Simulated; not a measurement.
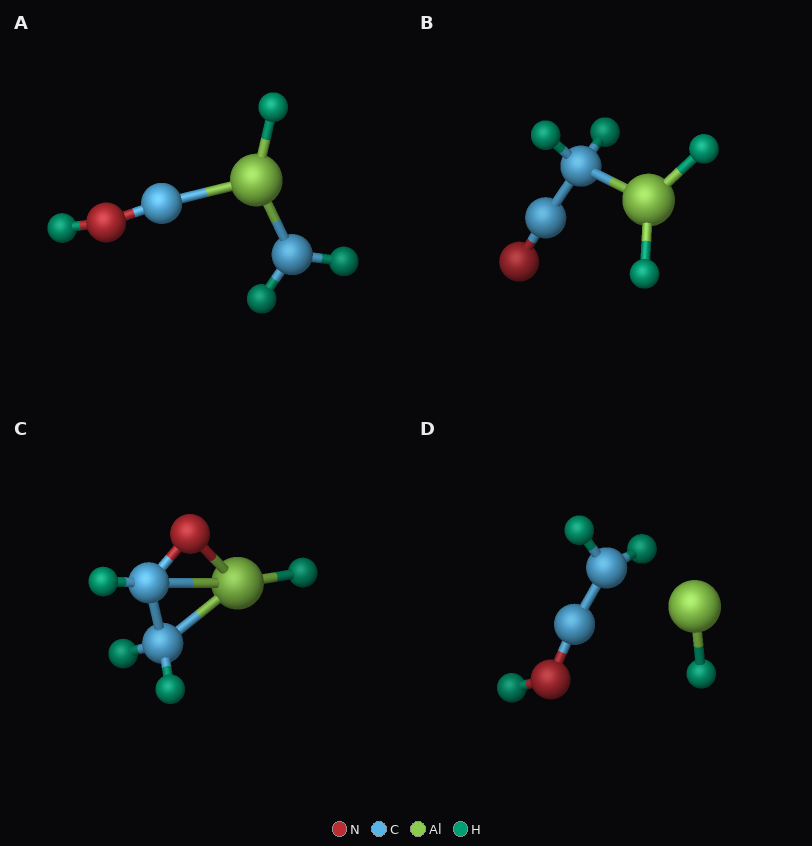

4 stationary structures of one formula. Geometries: PBE-D4/def2-SVP. Electronic energies: PBE-D4/def2-SVP, without zero-point energy. No frequency run is at hand to confirm each as a minimum. Each is one conformer, not always the lowest.

Question: Rank them by energy, lowest first.

Answer: B is lowest (C1); C lies 12.2 kJ/mol above it, D lies 163.1 kJ/mol above it (C1), A lies 185.7 kJ/mol above it (C1).

Timing: 4 timed runs behind this (inputs of 8 atoms) took 11 to 22 s of wall time each, on 2 threads of Arm Neoverse V1. The hosts were shared, so the times are rough. The program was a development build.
